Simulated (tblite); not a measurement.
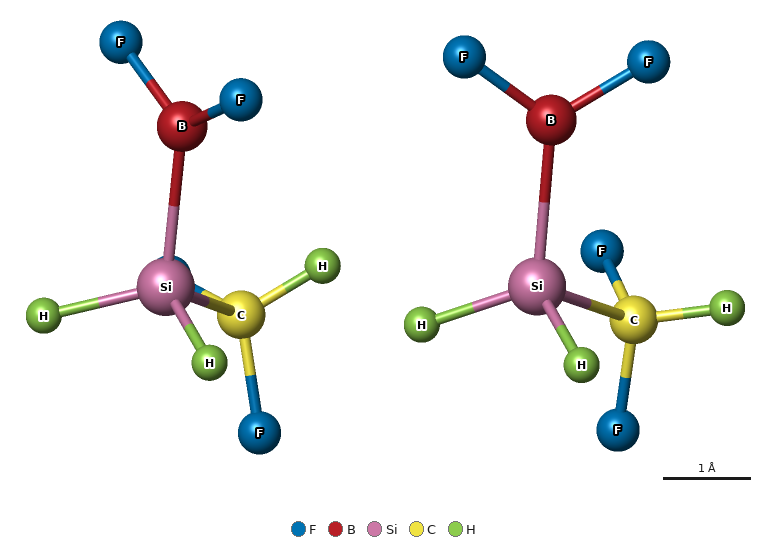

Two geometries of CH3BF4Si, drawn at one scale. One is the start of a relaxation, the other its converged end. The picture is a ball-and-stick view, seen from a free direction.

Theory: GFN2-xTB geometry optimisation, gas phase (tblite 0.8.0). 

Q: Which geometry has the lower energy?

A: The right one is the relaxed one. Over 140 geometry steps the energy falls by 22.0 kcal/mol. The largest move after the best rigid fit is that of an F atom, 1.40 Å. Largest moves by element: F 1.40 Å, H 0.62 Å, B 0.18 Å, C 0.17 Å, Si 0.14 Å. Among the contacts that change: B–F 1.445 → 1.317 Å, C–Si 1.869 → 1.948 Å, B–Si 1.938 → 1.988 Å, C–F 1.391 → 1.359 Å. Bond angles that change, for instance: F–B–F 123.1° → 112.6°, C–Si–H 111.6° → 103.2°, Si–C–H 109.9° → 116.5°. Among other motions, groups turn about B–Si by about 70°, C–Si by about 25°. The run took 0.57 s on 1 thread of Arm Neoverse V2, with other jobs on the host.
